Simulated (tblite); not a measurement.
## Geometry relaxation of C7H9P2Si (charge −1) (part 1 of 2)

- system: C7H9P2Si, charge −1
- method: GFN2-xTB geometry optimisation, gas phase (tblite 0.8.0)

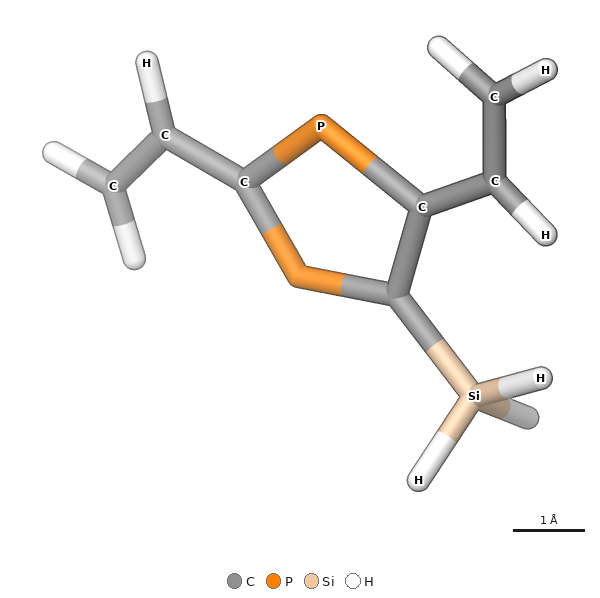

**Figure 1.** The input geometry (stick view, seen at a tilt). Bond lengths as drawn: C–C 1.31 to 1.53 Å, C–H 1.05 to 1.10 Å, C–P 1.55 to 1.92 Å, C–Si 1.83 Å and H–Si 1.44 to 1.48 Å.

### Key numbers

```json
{"quantity": "outcome", "value": "converged"}
{"quantity": "total energy", "value": "−720.6928 eV"}
{"quantity": "hardware", "value": "1 CPU thread, shared host"}
{"quantity": "wall time", "value": "1.1 s"}
{"quantity": "peak memory", "value": "0.18 GiB"}
```

### Input
```
{"job": {"kind": "relax", "xc": "GFN2-xTB", "basis": "xTB"}, "charge": -1, "multiplicity": 1}
C      4.177000    -0.630600    -0.284700
C      3.278400    -0.228500     0.637400
C      1.921300    -0.194000     0.205400
P      0.590400     0.317300     1.287900
C     -1.109100     0.256500     0.406000
C     -2.362300     0.608100     1.024800
C     -2.368700     0.991700     2.278500
C     -0.673700    -0.211400    -0.987500
Si    -1.986200    -0.424500    -2.238600
P      1.002700    -0.445500    -1.023100
H      5.180600    -0.668600     0.018900
H      3.814400    -0.889500    -1.289400
H      3.576800     0.032200     1.660000
H     -3.236900     0.532600     0.396200
H     -1.426700     1.040000     2.830800
H     -3.254500     1.269400     2.845200
H     -1.651800     0.336900    -3.462200
H     -3.257400     0.118700    -1.711700
H     -2.224100    -1.801400    -2.601400
```

The first line tells a small driver script what to run in tblite; the rest is the geometry in Å.

Launched with:
```bash
OMP_NUM_THREADS=1 python <driver script> task.json out
```

### Output
```
step      E/eV     max force
  0    -716.94647   13.312
  1    -719.12174    5.993
  2    -719.72700    2.315
  3    -720.00883    1.874
  4    -720.21544    1.061
  5    -720.30056    1.001
  6    -720.38998    0.795
  7    -720.46378    0.653
  8    -720.51822    0.690
  9    -720.56204    0.558
 10    -720.58768    0.421
 11    -720.59754    0.207
 12    -720.60276    0.200
 13    -720.60833    0.255
 14    -720.61487    0.239
 15    -720.61950    0.139
 16    -720.62165    0.093
 17    -720.62276    0.104
 18    -720.62397    0.127
 19    -720.62539    0.118
 20    -720.62676    0.089
 21    -720.62783    0.075
 22    -720.62867    0.074
 23    -720.62946    0.075
 24    -720.63023    0.077
 25    -720.63096    0.079
 26    -720.63169    0.079
 27    -720.63245    0.072
 28    -720.63315    0.072
 29    -720.63370    0.062
 30    -720.63405    0.047
 31    -720.63427    0.048
 32    -720.63443    0.038
 33    -720.63461    0.044
 34    -720.63483    0.042
 35    -720.63509    0.052
 36    -720.63539    0.054
 37    -720.63570    0.052
 38    -720.63601    0.041
 39    -720.63629    0.041
 40    -720.63654    0.038
 41    -720.63677    0.034
 42    -720.63697    0.035
 43    -720.63714    0.027
 44    -720.63727    0.025
 45    -720.63736    0.027
 46    -720.63744    0.029
 47    -720.63755    0.027
 48    -720.63766    0.021
 49    -720.63776    0.019
 50    -720.63782    0.023
 51    -720.63788    0.025
 52    -720.63796    0.024
 53    -720.63806    0.033
 54    -720.63816    0.031
 55    -720.63826    0.023
 56    -720.63838    0.027
 57    -720.63852    0.030
 58    -720.63865    0.026
 59    -720.63876    0.025
 60    -720.63886    0.032
 61    -720.63905    0.042
 62    -720.63947    0.061
 63    -720.64046    0.098
 64    -720.64156    0.114
 65    -720.64320    0.092
 66    -720.64454    0.080
 67    -720.64522    0.057
 68    -720.64576    0.064
 69    -720.64692    0.082
 70    -720.64777    0.074
 71    -720.64833    0.070
 72    -720.64931    0.082
 73    -720.65082    0.091
 74    -720.65308    0.174
 75    -720.65237    0.258
 76    -720.65653    0.136
 77    -720.65819    0.127
 78    -720.66224    0.181
 79    -720.66460    0.179
 80    -720.66887    0.219
 81    -720.67270    0.192
 82    -720.67590    0.162
 83    -720.67863    0.200
 84    -720.67859    0.202
 85    -720.68235    0.085
 86    -720.68296    0.077
 87    -720.68413    0.079
 88    -720.68491    0.074
 89    -720.68643    0.073
 90    -720.68756    0.063
 91    -720.68820    0.050
 92    -720.68858    0.046
 93    -720.68887    0.037
 94    -720.68916    0.030
 95    -720.68943    0.032
 96    -720.68966    0.032
 97    -720.68987    0.033
 98    -720.69008    0.032
 99    -720.69033    0.037
100    -720.69060    0.039
101    -720.69081    0.039
102    -720.69093    0.026
103    -720.69100    0.020
104    -720.69107    0.023
105    -720.69115    0.024
106    -720.69122    0.024
107    -720.69128    0.020
108    -720.69135    0.022
109    -720.69145    0.032
110    -720.69160    0.042
111    -720.69176    0.042
112    -720.69188    0.030
113    -720.69198    0.028
114    -720.69208    0.036
115    -720.69224    0.045
116    -720.69243    0.041
117    -720.69257    0.032
118    -720.69263    0.030
119    -720.69268    0.022
120    -720.69273    0.021
121    -720.69280    0.014
122    -720.69283    0.009
```

### Trajectory as extended XYZ (Å, eV, eV/Å), 25 of the 123 frames kept, from step=0 to step=122
```
19
Properties=species:S:1:pos:R:3:forces:R:3 step=0 energy=-716.94647
C     4.1770   -0.6306   -0.2847   -1.3820   0.3340   0.4420
C     3.2784   -0.2285    0.6374    0.6770  -0.5150  -1.1110
C     1.9213   -0.1940    0.2054    1.5680   2.1960   7.8510
P     0.5904    0.3173    1.2879   -2.6080   1.3930   3.5200
C    -1.1091    0.2565    0.4060    4.1540  -0.9010  -1.4650
C    -2.3623    0.6081    1.0248    1.3150  -0.6160  -1.4500
C    -2.3687    0.9917    2.2785   -0.1220   0.5480   1.8330
C    -0.6737   -0.2114   -0.9875   -2.3900   1.5990   4.5310
Si   -1.9862   -0.4245   -2.2386   -0.0580   0.4770  -0.6800
P     1.0027   -0.4455   -1.0231   -1.7210  -3.6310 -12.6910
H     5.1806   -0.6686    0.0189    1.1960  -0.2280  -0.2430
H     3.8144   -0.8895   -1.2894    0.5320   0.1370   0.6580
H     3.5768    0.0322    1.6600   -0.3620  -0.0460  -0.4240
H    -3.2369    0.5326    0.3962   -0.1900   0.0260   0.0660
H    -1.4267    1.0400    2.8308   -0.4010  -0.0320  -0.2490
H    -3.2545    1.2694    2.8452    0.0380  -0.0520  -0.2310
H    -1.6518    0.3369   -3.4622   -0.1640  -0.1070   0.0160
H    -3.2574    0.1187   -1.7117    0.0700  -0.0750  -0.1840
H    -2.2241   -1.8014   -2.6014   -0.1530  -0.5100  -0.1880
19
Properties=species:S:1:pos:R:3:forces:R:3 step=5 energy=-720.30056
C     4.1391   -0.6146   -0.2503   -0.2890  -0.0400  -0.2250
C     3.1735   -0.2334    0.5997   -0.3440   0.0630   0.0460
C     1.7178   -0.1427    0.2768    0.5670   0.0510   0.4090
P     0.5159    0.3799    1.4716    0.4040  -0.1490  -0.2800
C    -0.9276    0.2491    0.4406    0.0100  -0.0640  -0.2170
C    -2.2470    0.5868    1.0019    0.3090   0.0120   0.1580
C    -2.3585    0.9862    2.2716    0.2010  -0.0110   0.0530
C    -0.6667   -0.1842   -0.8776    0.0340   0.0580   0.1940
Si   -1.9682   -0.4032   -2.2191    0.2250  -0.0180   0.2070
P     1.0196   -0.5324   -1.3014   -0.1860   0.1090   0.2890
H     5.2138   -0.6846   -0.0202   -0.7670   0.1240   0.0790
H     3.8566   -0.8859   -1.2621    0.1350   0.0080   0.0680
H     3.5457    0.0262    1.6168   -0.8550  -0.0450  -0.5190
H    -3.1705    0.5277    0.4170    0.5580  -0.1380  -0.1750
H    -1.4443    1.0438    2.8391   -0.0060   0.0680   0.2420
H    -3.2588    1.2611    2.8096   -0.0180  -0.1090  -0.3860
H    -1.6590    0.3324   -3.4689   -0.0250  -0.1080   0.1520
H    -3.2636    0.1132   -1.7414   -0.0360  -0.0160  -0.1520
H    -2.2273   -1.8162   -2.6112    0.0840   0.2070   0.0590
19
Properties=species:S:1:pos:R:3:forces:R:3 step=10 energy=-720.58768
C     4.0576   -0.6152   -0.2818   -0.0770   0.0600   0.1490
C     3.0953   -0.2354    0.5605   -0.0210  -0.0150  -0.0760
C     1.6927   -0.1389    0.2783   -0.0510  -0.1250  -0.3990
P     0.5647    0.3792    1.5005    0.1280   0.0020   0.0550
C    -0.8567    0.2501    0.4700   -0.0150  -0.0160  -0.0210
C    -2.1470    0.5798    1.0208   -0.0410   0.0680   0.2370
C    -2.3109    0.9830    2.2832   -0.0190  -0.0460  -0.1710
C    -0.6452   -0.1772   -0.8449    0.1550  -0.0290  -0.0760
Si   -1.9384   -0.3935   -2.1738   -0.0890   0.0140   0.0360
P     1.0168   -0.5314   -1.2972   -0.1840   0.0260   0.0010
H     5.0857   -0.6569    0.0164    0.3000   0.0070   0.1590
H     3.8652   -0.8965   -1.2968   -0.2400  -0.0420  -0.2300
H     3.3619    0.0376    1.5726    0.1030   0.0450   0.2010
H    -3.0138    0.4908    0.3752    0.0640  -0.0260  -0.0530
H    -1.4428    1.0657    2.9175   -0.0940   0.0490   0.1220
H    -3.2704    1.2326    2.7054   -0.0460   0.0050   0.0030
H    -1.6572    0.3090   -3.4318    0.1370   0.0920  -0.0410
H    -3.2660    0.1061   -1.7876   -0.0910   0.0500   0.0300
H    -2.2010   -1.7797   -2.5940    0.0820  -0.1220   0.0730
19
Properties=species:S:1:pos:R:3:forces:R:3 step=15 energy=-720.61950
C     4.0604   -0.6137   -0.2790    0.0550  -0.0200  -0.0340
C     3.0905   -0.2362    0.5542    0.0960  -0.0260  -0.0240
C     1.6936   -0.1535    0.2366    0.0310   0.0130   0.0450
P     0.5945    0.3701    1.4844   -0.0480  -0.0020  -0.0010
C    -0.8434    0.2483    0.4764    0.0100   0.0070   0.0060
C    -2.1314    0.5789    1.0308    0.0090   0.0180   0.0610
C    -2.3166    0.9852    2.2871   -0.0240  -0.0090  -0.0230
C    -0.6485   -0.1732   -0.8442   -0.0880   0.0040  -0.0260
Si   -1.9504   -0.3892   -2.1688   -0.0420   0.0240  -0.0460
P     0.9945   -0.5363   -1.3254    0.0570  -0.0210  -0.0670
H     5.0960   -0.6529    0.0349   -0.0820  -0.0200  -0.1100
H     3.8266   -0.8926   -1.2980    0.0870   0.0210   0.1060
H     3.3502    0.0399    1.5761   -0.0530  -0.0080  -0.0520
H    -2.9815    0.4824    0.3648   -0.0170   0.0020   0.0200
H    -1.4715    1.0795    2.9508   -0.0280   0.0150   0.0340
H    -3.2843    1.2305    2.6934   -0.0720   0.0000  -0.0290
H    -1.6257    0.3227   -3.4251    0.0180  -0.0370   0.1170
H    -3.2867    0.1164   -1.7872    0.0490  -0.0250  -0.0480
H    -2.1762   -1.7968   -2.5695    0.0410   0.0640   0.0730
19
Properties=species:S:1:pos:R:3:forces:R:3 step=20 energy=-720.62676
C     4.0673   -0.6160   -0.2814   -0.0060  -0.0080  -0.0260
C     3.0941   -0.2400    0.5472   -0.0110   0.0020  -0.0100
C     1.6962   -0.1566    0.2270    0.0090   0.0000   0.0130
P     0.5981    0.3655    1.4790    0.0200  -0.0080  -0.0060
C    -0.8414    0.2488    0.4757   -0.0050   0.0090   0.0380
C    -2.1266    0.5801    1.0380   -0.0200  -0.0070  -0.0260
C    -2.3267    0.9867    2.2918   -0.0130   0.0020  -0.0080
C    -0.6530   -0.1714   -0.8466    0.0500   0.0240   0.0690
Si   -1.9559   -0.3842   -2.1647    0.0600  -0.0080   0.0600
P     0.9918   -0.5364   -1.3359   -0.0180   0.0220   0.0360
H     5.1028   -0.6585    0.0173    0.0270   0.0020   0.0160
H     3.8359   -0.8934   -1.2961    0.0150  -0.0240  -0.0680
H     3.3376    0.0397    1.5703    0.0220  -0.0100  -0.0110
H    -2.9752    0.4809    0.3702   -0.0310   0.0020   0.0040
H    -1.4926    1.0882    2.9693   -0.0470   0.0090   0.0080
H    -3.3055    1.2283    2.6785   -0.0010  -0.0120  -0.0240
H    -1.6081    0.3235   -3.4032    0.0290   0.0410  -0.0660
H    -3.2894    0.1159   -1.7999   -0.0710   0.0240  -0.0020
H    -2.1591   -1.7920   -2.5438   -0.0100  -0.0630   0.0030
19
Properties=species:S:1:pos:R:3:forces:R:3 step=25 energy=-720.63096
C     4.0731   -0.6209   -0.2935   -0.0080   0.0020  -0.0050
C     3.1001   -0.2441    0.5366   -0.0100  -0.0060  -0.0110
C     1.7006   -0.1580    0.2257   -0.0140   0.0060   0.0060
P     0.6058    0.3627    1.4834    0.0100   0.0060   0.0370
C    -0.8399    0.2524    0.4878    0.0100  -0.0050  -0.0100
C    -2.1300    0.5802    1.0403    0.0110   0.0000   0.0130
C    -2.3406    0.9883    2.2915   -0.0320   0.0070   0.0140
C    -0.6498   -0.1634   -0.8344   -0.0270  -0.0010  -0.0320
Si   -1.9511   -0.3808   -2.1549   -0.0270   0.0000  -0.0280
P     0.9898   -0.5304   -1.3344   -0.0180   0.0170   0.0160
H     5.1091   -0.6620    0.0071    0.0010   0.0040   0.0180
H     3.8500   -0.9003   -1.3109   -0.0160  -0.0030  -0.0140
H     3.3397    0.0355    1.5606    0.0750  -0.0160  -0.0170
H    -2.9809    0.4802    0.3737    0.0400  -0.0110  -0.0180
H    -1.5206    1.0968    2.9837   -0.0060   0.0000  -0.0110
H    -3.3258    1.2239    2.6617   -0.0440   0.0070   0.0150
H    -1.5899    0.3295   -3.3966   -0.0100  -0.0360   0.0330
H    -3.3002    0.1186   -1.8132    0.0610  -0.0160  -0.0150
H    -2.1492   -1.7990   -2.5217    0.0020   0.0450   0.0110
19
Properties=species:S:1:pos:R:3:forces:R:3 step=30 energy=-720.63405
C     4.0756   -0.6255   -0.3081   -0.0060  -0.0040  -0.0060
C     3.1047   -0.2489    0.5252    0.0160   0.0040   0.0150
C     1.7019   -0.1564    0.2300    0.0100   0.0050   0.0070
P     0.6117    0.3613    1.4945   -0.0240  -0.0040  -0.0150
C    -0.8371    0.2556    0.4995   -0.0130   0.0090   0.0140
C    -2.1308    0.5805    1.0462   -0.0110   0.0050   0.0090
C    -2.3617    0.9909    2.2933    0.0020  -0.0050   0.0000
C    -0.6531   -0.1544   -0.8259    0.0130   0.0040   0.0230
Si   -1.9483   -0.3785   -2.1502    0.0170   0.0060   0.0150
P     0.9840   -0.5197   -1.3290    0.0270   0.0010  -0.0130
H     5.1097   -0.6635    0.0035   -0.0230  -0.0110  -0.0390
H     3.8571   -0.9065   -1.3266   -0.0070   0.0080   0.0140
H     3.3672    0.0257    1.5449    0.0000   0.0010   0.0100
H    -2.9724    0.4753    0.3692    0.0150  -0.0120  -0.0230
H    -1.5487    1.1045    2.9926   -0.0110   0.0070   0.0160
H    -3.3539    1.2215    2.6516    0.0070  -0.0040  -0.0060
H    -1.5765    0.3249   -3.3885    0.0050  -0.0160  -0.0210
H    -3.2970    0.1193   -1.8269   -0.0150   0.0190   0.0160
H    -2.1422   -1.7970   -2.5026   -0.0030  -0.0140  -0.0140
19
Properties=species:S:1:pos:R:3:forces:R:3 step=36 energy=-720.63539
C     4.0716   -0.6281   -0.3148    0.0050   0.0030  -0.0050
C     3.1094   -0.2486    0.5269   -0.0030   0.0010   0.0010
C     1.7055   -0.1523    0.2364   -0.0020   0.0040   0.0090
P     0.6124    0.3603    1.5014   -0.0030   0.0020  -0.0060
C    -0.8360    0.2584    0.5058    0.0110  -0.0120  -0.0140
C    -2.1328    0.5803    1.0481    0.0280  -0.0110  -0.0090
C    -2.3718    0.9906    2.2942   -0.0030   0.0000  -0.0160
C    -0.6490   -0.1502   -0.8205    0.0040   0.0060  -0.0040
Si   -1.9447   -0.3769   -2.1461    0.0220  -0.0110   0.0120
P     0.9900   -0.5109   -1.3254   -0.0260   0.0130   0.0220
H     5.1077   -0.6707   -0.0164    0.0300  -0.0060   0.0090
H     3.8491   -0.9059   -1.3322   -0.0510   0.0020  -0.0180
H     3.3804    0.0226    1.5453   -0.0090   0.0020   0.0060
H    -2.9646    0.4685    0.3589    0.0020   0.0120   0.0480
H    -1.5660    1.1105    3.0020   -0.0110  -0.0090  -0.0260
H    -3.3665    1.2193    2.6465   -0.0050  -0.0070  -0.0140
H    -1.5697    0.3109   -3.3924    0.0030   0.0010  -0.0070
H    -3.2936    0.1279   -1.8252    0.0170   0.0060  -0.0010
H    -2.1413   -1.7965   -2.5001   -0.0080   0.0050   0.0120
19
Properties=species:S:1:pos:R:3:forces:R:3 step=41 energy=-720.63677
C     4.0680   -0.6299   -0.3237   -0.0180   0.0050   0.0070
C     3.1157   -0.2481    0.5290   -0.0100   0.0030   0.0030
C     1.7105   -0.1468    0.2446   -0.0040  -0.0010  -0.0100
P     0.6151    0.3605    1.5097    0.0130   0.0020   0.0060
C    -0.8307    0.2588    0.5114   -0.0070   0.0040   0.0040
C    -2.1286    0.5773    1.0493   -0.0230   0.0020   0.0040
C    -2.3825    0.9900    2.2909    0.0070   0.0000   0.0190
C    -0.6437   -0.1439   -0.8162    0.0090  -0.0040  -0.0050
Si   -1.9370   -0.3767   -2.1419   -0.0020   0.0030  -0.0140
P     0.9950   -0.4989   -1.3188    0.0220  -0.0070  -0.0170
H     5.1092   -0.6815   -0.0399   -0.0240  -0.0010  -0.0080
H     3.8221   -0.9021   -1.3384   -0.0010   0.0060   0.0110
H     3.3894    0.0197    1.5475    0.0190  -0.0040  -0.0020
H    -2.9586    0.4639    0.3606   -0.0240  -0.0070  -0.0180
H    -1.5867    1.1149    3.0069    0.0320   0.0000   0.0110
H    -3.3819    1.2133    2.6329   -0.0100  -0.0050  -0.0190
H    -1.5600    0.2949   -3.3971    0.0070   0.0080   0.0080
H    -3.2822    0.1400   -1.8232    0.0190   0.0020  -0.0080
H    -2.1427   -1.7959   -2.4912   -0.0070  -0.0050   0.0260
19
Properties=species:S:1:pos:R:3:forces:R:3 step=46 energy=-720.63744
C     4.0621   -0.6298   -0.3274    0.0020  -0.0040  -0.0090
C     3.1169   -0.2467    0.5318    0.0080  -0.0010   0.0000
C     1.7120   -0.1435    0.2483    0.0000   0.0050   0.0090
P     0.6161    0.3613    1.5133   -0.0230   0.0030  -0.0060
C    -0.8300    0.2593    0.5133   -0.0030   0.0010  -0.0030
C    -2.1303    0.5754    1.0496    0.0070  -0.0030  -0.0020
C    -2.3860    0.9887    2.2912    0.0020  -0.0080  -0.0170
C    -0.6389   -0.1415   -0.8148   -0.0060   0.0000   0.0030
Si   -1.9308   -0.3768   -2.1415    0.0020   0.0040   0.0020
P     1.0005   -0.4936   -1.3174    0.0010   0.0000   0.0030
H     5.1050   -0.6875   -0.0530   -0.0110   0.0020   0.0020
H     3.8065   -0.8987   -1.3404    0.0020   0.0020  -0.0020
H     3.3994    0.0175    1.5488   -0.0080   0.0010  -0.0010
H    -2.9608    0.4601    0.3601    0.0130  -0.0050   0.0040
H    -1.5907    1.1161    3.0089   -0.0160  -0.0020  -0.0120
H    -3.3898    1.2091    2.6236    0.0230   0.0000   0.0170
H    -1.5530    0.2891   -3.3989    0.0130   0.0010   0.0010
H    -3.2717    0.1478   -1.8240   -0.0060   0.0120  -0.0060
H    -2.1464   -1.7971   -2.4792   -0.0010  -0.0080   0.0170
19
Properties=species:S:1:pos:R:3:forces:R:3 step=51 energy=-720.63788
C     4.0567   -0.6305   -0.3318    0.0030   0.0040   0.0050
C     3.1172   -0.2458    0.5328   -0.0080   0.0000  -0.0030
C     1.7120   -0.1397    0.2527   -0.0030  -0.0010  -0.0040
P     0.6133    0.3631    1.5159    0.0140   0.0020   0.0050
C    -0.8295    0.2596    0.5130    0.0030  -0.0020   0.0010
C    -2.1301    0.5727    1.0479   -0.0060  -0.0030  -0.0030
C    -2.3880    0.9858    2.2886   -0.0030   0.0050   0.0090
C    -0.6364   -0.1401   -0.8145    0.0030   0.0030  -0.0020
Si   -1.9273   -0.3757   -2.1409   -0.0040  -0.0020   0.0050
P     1.0040   -0.4896   -1.3148   -0.0090   0.0020   0.0040
H     5.0998   -0.6912   -0.0613    0.0180  -0.0020   0.0030
H     3.7966   -0.8960   -1.3444   -0.0030   0.0000  -0.0020
H     3.4039    0.0160    1.5492   -0.0040   0.0000  -0.0010
H    -2.9591    0.4544    0.3583   -0.0080  -0.0050  -0.0090
H    -1.5965    1.1166    3.0087    0.0240  -0.0050  -0.0050
H    -3.3906    1.2059    2.6222   -0.0160  -0.0020   0.0070
H    -1.5413    0.2850   -3.3985    0.0070  -0.0150  -0.0040
H    -3.2659    0.1582   -1.8287   -0.0050   0.0120  -0.0090
H    -2.1487   -1.7996   -2.4618   -0.0030   0.0070   0.0010
19
Properties=species:S:1:pos:R:3:forces:R:3 step=56 energy=-720.63838
C     4.0543   -0.6291   -0.3331   -0.0010  -0.0020   0.0010
C     3.1165   -0.2444    0.5339    0.0100   0.0010   0.0040
C     1.7111   -0.1363    0.2557    0.0060  -0.0040  -0.0100
P     0.6117    0.3667    1.5182   -0.0010  -0.0060  -0.0080
C    -0.8307    0.2596    0.5134   -0.0050   0.0100   0.0120
C    -2.1337    0.5692    1.0461    0.0010   0.0040   0.0110
C    -2.3885    0.9836    2.2875    0.0040  -0.0110  -0.0040
C    -0.6354   -0.1376   -0.8142   -0.0130   0.0030   0.0130
Si   -1.9266   -0.3741   -2.1398   -0.0020   0.0090  -0.0040
P     1.0050   -0.4866   -1.3122   -0.0020   0.0000  -0.0160
H     5.0990   -0.6945   -0.0664   -0.0210   0.0050  -0.0030
H     3.7875   -0.8919   -1.3453    0.0170   0.0020   0.0100
H     3.4043    0.0153    1.5502    0.0020   0.0010   0.0060
H    -2.9614    0.4468    0.3546    0.0030   0.0020   0.0180
H    -1.5882    1.1123    2.9996   -0.0210   0.0050  -0.0030
H    -3.3901    1.2017    2.6289    0.0250  -0.0080  -0.0070
H    -1.5270    0.2724   -3.4007   -0.0010  -0.0200  -0.0020
H    -3.2623    0.1758   -1.8386    0.0110   0.0040  -0.0130
H    -2.1554   -1.7997   -2.4454   -0.0130   0.0030  -0.0050
```

Hardware used: one thread of Arm Neoverse V2. The machine was shared with other jobs.
